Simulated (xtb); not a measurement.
Geometry relaxation of TiN4H8 (part 1 of 3)

- system: TiN4H8 (Ti(NH2)4), SMILES [NH2][Ti]([NH2])([NH2])[NH2]
- method: GFN2-xTB (xtb 6.7.1)

The geometry comes from this level: GFN2-xTB.

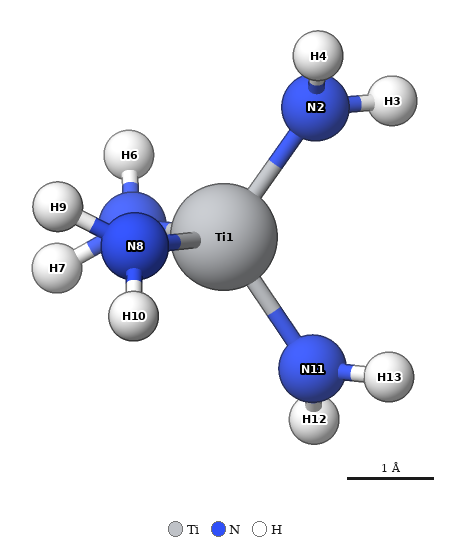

Figure 1. The input geometry (ball-and-stick view, seen on its broad side; atoms are numbered from 1 in the order of the input). Sticks mark near contacts. Bond lengths as drawn: H–N 1.02 Å and N–Ti 1.87 Å.

### The input (coord)
```
$coord
      0.003552685114      0.000151178090      0.005385719455  ti
      0.169130488154     -0.024339672485      3.538625551929  n
      0.252259540376     -1.660256681312      4.563934255367  h
     -0.641562019310      1.330877417790      4.645551526690  h
      3.290863559730     -0.151782802330     -1.290682943119  n
      4.876060319372     -0.056351633036     -0.196644900529  h
      3.740410507517      0.495920826886     -3.054118670836  h
     -1.628244720761      2.964148810043     -1.032470765451  n
     -0.672402349664      4.617111148514     -1.323961020174  h
     -3.184150725472      2.967663700635     -2.172013413122  h
     -1.824984107596     -2.779258006010     -1.195780897141  n
     -1.036703751970     -4.197478565280     -2.238153827484  h
     -3.344267220011     -3.506386824243     -0.249651718324  h
$end
```

### File .CHRG
```
0
```

### File .UHF
```
0
```

Run on 1 thread of Intel Xeon @ 2.70GHz, 189 GiB of memory available, shared host.

Command:
```bash
xtb coord --gfn2 -o vtight > out.txt 2> xtb.err
```

### Output
```
* xtb version 6.7.1
   ID    Z sym.   atoms
    1   22 ti     1
    2    7 n      2, 5, 8, 11
    3    1 h      3, 4, 6, 7, 9, 10, 12, 13

           -------------------------------------------------
          |                Calculation Setup                |
           -------------------------------------------------

          program call               : xtb coord --gfn2 -o vtight
          coordinate file            : coord
          omp threads                :                     1

           -------------------------------------------------
          |                 G F N 2 - x T B                 |
           -------------------------------------------------

      * Hamiltonian:
        H0-scaling (s, p, d)           1.850000    2.230000    2.230000
        zeta-weighting                 0.500000
      * Dispersion:
        s8                             2.700000
        a1                             0.520000
        a2                             5.000000
        s9                             5.000000
      * Repulsion:
        kExp                           1.500000    1.000000
        rExp                           1.000000
      * Coulomb:
        alpha                          2.000000
        third order                    shell-resolved
        anisotropic                    true
        a3                             3.000000
        a5                             4.000000
        cn-shift                       1.200000
        cn-exp                         4.000000
        max-rad                        5.000000

          ...................................................
          :                      SETUP                      :
          :.................................................:
          :  # basis functions                  34          :
          :  # atomic orbitals                  33          :
          :  # shells                           19          :
          :  # electrons                        32          :
          :  max. iterations                   250          :
          :  Hamiltonian                  GFN2-xTB          :
          :  restarted?                      false          :
          :  GBSA solvation                  false          :
          :  PC potential                    false          :
          :  electronic temp.          300.0000000     K    :
          :  accuracy                    1.0000000          :
          :  -> integral cutoff          0.2500000E+02      :
          :  -> integral neglect         0.1000000E-07      :
          :  -> SCF convergence          0.1000000E-05 Eh   :
          :  -> wf. convergence          0.1000000E-03 e    :
          :  Broyden damping             0.4000000          :
          :  net charge                          0          :
          :  unpaired electrons                  0          :
          ...................................................

 iter      E             dE          RMSdq      gap      omega  full diag
   1    -16.7061473 -0.167061E+02  0.128E+01    1.07       0.0  T
   2    -17.2943235 -0.588176E+00  0.749E+00    4.87       1.0  T
   3    -17.4720399 -0.177716E+00  0.469E+00    4.02       1.0  T
   4    -17.5347042 -0.626643E-01  0.119E+00    2.95       1.0  T
   5    -17.5334355  0.126871E-02  0.560E-01    2.72       1.0  T
   6    -17.5344423 -0.100685E-02  0.308E-01    2.78       1.0  T
   7    -17.5348457 -0.403437E-03  0.162E-01    2.92       1.0  T
   8    -17.5349507 -0.104993E-03  0.764E-02    2.90       1.0  T
   9    -17.5349786 -0.278532E-04  0.252E-02    2.88       1.1  T
  10    -17.5349814 -0.283417E-05  0.842E-03    2.88       3.3  T
  11    -17.5349818 -0.358300E-06  0.740E-04    2.87      37.5  T
  12    -17.5349818 -0.295899E-08  0.566E-05    2.87     490.4  T

   *** convergence criteria satisfied after 12 iterations ***

         #    Occupation            Energy/Eh            Energy/eV
      -------------------------------------------------------------
         1        2.0000           -0.6200959             -16.8737
       ...           ...                  ...                  ...
        10        2.0000           -0.3879499             -10.5567
        11        2.0000           -0.3878958             -10.5552
        12        2.0000           -0.3821446             -10.3987
        13        2.0000           -0.3454485              -9.4001
        14        2.0000           -0.3385453              -9.2123
        15        2.0000           -0.3383420              -9.2068
        16        2.0000           -0.3382063              -9.2031 (HOMO)
        17                         -0.2325905              -6.3291 (LUMO)
        18                         -0.2283329              -6.2133
        19                         -0.1816844              -4.9439
        20                         -0.1816509              -4.9430
        21                         -0.1759711              -4.7884
       ...                                ...                  ...
        33                          0.9520544              25.9067
      -------------------------------------------------------------
                  HL-Gap            0.1056157 Eh            2.8740 eV
             Fermi-level           -0.2853984 Eh           -7.7661 eV

 SCC (total)                   0 d,  0 h,  0 min,  0.013 sec
 SCC setup                      ...        0 min,  0.000 sec (  1.080%)
 Dispersion                     ...        0 min,  0.000 sec (  0.731%)
 classical contributions        ...        0 min,  0.000 sec (  0.229%)
 integral evaluation            ...        0 min,  0.002 sec ( 14.809%)
 iterations                     ...        0 min,  0.007 sec ( 51.126%)
 molecular gradient             ...        0 min,  0.004 sec ( 30.627%)
 printout                       ...        0 min,  0.000 sec (  1.290%)

         :::::::::::::::::::::::::::::::::::::::::::::::::::::
         ::                     SUMMARY                     ::
         :::::::::::::::::::::::::::::::::::::::::::::::::::::
         :: total energy             -17.351259889243 Eh    ::
         :: gradient norm              0.000628311232 Eh/a0 ::
         :: HOMO-LUMO gap              2.873950498825 eV    ::
         ::.................................................::
         :: SCC energy               -17.534949735824 Eh    ::
         :: -> isotropic ES            0.082752916183 Eh    ::
         :: -> anisotropic ES          0.012858123814 Eh    ::
         :: -> anisotropic XC          0.009083079795 Eh    ::
         :: -> dispersion             -0.006466615573 Eh    ::
         :: repulsion energy           0.183689846580 Eh    ::
         :: add. restraining           0.000000000000 Eh    ::
         :: total charge               0.000000000000 e     ::
         :::::::::::::::::::::::::::::::::::::::::::::::::::::

      -----------------------------------------------------------
     |                   =====================                   |
     |                        A N C O P T                        |
     |                   =====================                   |
     |               Approximate Normal Coordinate               |
     |                Rational Function Optimizer                |
      -----------------------------------------------------------
      -----------------------------------------------------------
     |                   =====================                   |
     |                        A N C O P T                        |
     |                   =====================                   |
     |               Approximate Normal Coordinate               |
     |                Rational Function Optimizer                |
      -----------------------------------------------------------

          ...................................................
          :                      SETUP                      :
          :.................................................:
          :   optimization level         verytight          :
          :   max. optcycles                   260          :
          :   ANC micro-cycles                  20          :
          :   degrees of freedom                33          :
          :.................................................:
          :   RF solver                   davidson          :
          :   write xtbopt.log                true          :
          :   linear?                        false          :
          :   energy convergence         0.1000000E-06 Eh   :
          :   grad. convergence          0.2000000E-03 Eh/α :
          :   maxmium RF displ.          1.0000000          :
          :   Hlow (freq-cutoff)         0.1000000E-01      :
          :   Hmax (freq-cutoff)         5.0000000          :
          :   S6 in model hess.         20.0000000          :
          ...................................................

generating ANC from exact Hessian ...
Using Lindh-Hessian (1995)
 Shifting diagonal of input Hessian by    6.5356080156518219E-003
 Lowest  eigenvalues of input Hessian
    0.000000    0.000000    0.000000    0.000000    0.000000    0.000000
    0.010000    0.010042    0.012000    0.013092    0.013096    0.013866
    0.014536    0.014843    0.014843    0.048775    0.054707    0.054788
 Highest eigenvalues
    1.254459    1.258386    1.267742    1.282657    1.294801    1.295404

........................................................................
.............................. CYCLE    1 ..............................
........................................................................

 iter      E             dE          RMSdq      gap      omega  full diag
   1    -17.5349818 -0.175350E+02  0.444E-05    2.87       0.0  T
   2    -17.5349818 -0.581224E-11  0.126E-05    2.87    2198.7  T
   3    -17.5349818 -0.187583E-11  0.807E-06    2.87    3436.3  T
     SCC iter.                  ...        0 min,  0.002 sec
     gradient                   ...        0 min,  0.004 sec
 * total energy  :   -17.3512599 Eh     change       -0.1265477E-10 Eh
   gradient norm :     0.0006285 Eh/α   predicted     0.0000000E+00 (-100.00%)
   displ. norm   :     0.0108518 α      lambda       -0.1047438E-05
   maximum displ.:     0.0096836 α      in ANC's #1, #4, #8, ...

........................................................................
.............................. CYCLE    2 ..............................
........................................................................

 iter      E             dE          RMSdq      gap      omega  full diag
   1    -17.5351385 -0.175351E+02  0.202E-02    2.87       0.0  T
   2    -17.5351386 -0.293100E-07  0.928E-03    2.88       3.0  T
   3    -17.5351386 -0.321618E-08  0.128E-03    2.87      21.7  T
   4    -17.5351386 -0.257982E-08  0.419E-04    2.88      66.2  T
   5    -17.5351386  0.130704E-10  0.192E-04    2.88     144.2  T
     SCC iter.                  ...        0 min,  0.003 sec
     gradient                   ...        0 min,  0.004 sec
 * total energy  :   -17.3512609 Eh     change       -0.1038553E-05 Eh
   gradient norm :     0.0001347 Eh/α   predicted    -0.5257930E-06 ( -49.37%)
   displ. norm   :     0.0089428 α      lambda       -0.3362582E-06
   maximum displ.:     0.0064460 α      in ANC's #1, #4, #8, ...

........................................................................
.............................. CYCLE    3 ..............................
........................................................................

 iter      E             dE          RMSdq      gap      omega  full diag
   1    -17.5351762 -0.175352E+02  0.113E-02    2.88       0.0  T
   2    -17.5351762 -0.102027E-07  0.506E-03    2.88       5.5  T
   3    -17.5351762 -0.197543E-08  0.759E-04    2.88      36.5  T
   4    -17.5351762 -0.359758E-09  0.422E-04    2.88      65.7  T
     SCC iter.                  ...        0 min,  0.002 sec
     gradient                   ...        0 min,  0.003 sec
 * total energy  :   -17.3512613 Eh     change       -0.3749008E-06 Eh
   gradient norm :     0.0001302 Eh/α   predicted    -0.1693246E-06 ( -54.83%)
   displ. norm   :     0.0144062 α      lambda       -0.3528015E-06
   maximum displ.:     0.0080944 α      in ANC's #1, #4, #8, ...

........................................................................
.............................. CYCLE    4 ..............................
........................................................................
```

The xtb run behind this (13 atoms in its input) took 0.17 s on one thread of Intel Xeon at 2.7 GHz. The machine was shared with other jobs, which can slow a run.
